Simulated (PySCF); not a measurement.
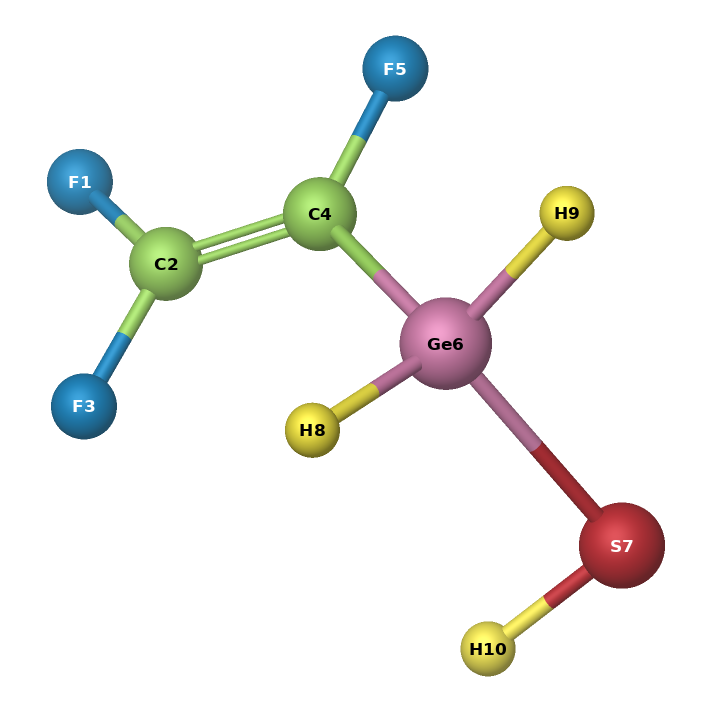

The atoms are numbered. The geometry was computed by an optimisation with PBE0-D3(BJ)/def2-SVP. No frequency run is at hand to confirm it as a minimum.

What are the angles F1–C2–F3, F1–C2–C4, F3–C2–C4, C2–C4–F5, C2–C4–Ge6, F5–C4–Ge6, C4–Ge6–S7, C4–Ge6–H8, C4–Ge6–H9, S7–Ge6–H8, S7–Ge6–H9, Ge6–S7–H10?

```tsv
angle	degrees
F1–C2–F3	111.9
F1–C2–C4	125.8
F3–C2–C4	122.3
C2–C4–F5	118.1
C2–C4–Ge6	124.3
F5–C4–Ge6	117.6
C4–Ge6–S7	111.2
C4–Ge6–H8	109.1
C4–Ge6–H9	107.4
S7–Ge6–H8	110.3
S7–Ge6–H9	105.7
Ge6–S7–H10	93.9
```

Cost: the PBE0-D3(BJ)/def2-SVP geometry optimisation behind this (10 atoms in its input) took 91 s on one thread of Arm Neoverse V2, with a peak memory of 0.58 GiB. The host was shared with other jobs.
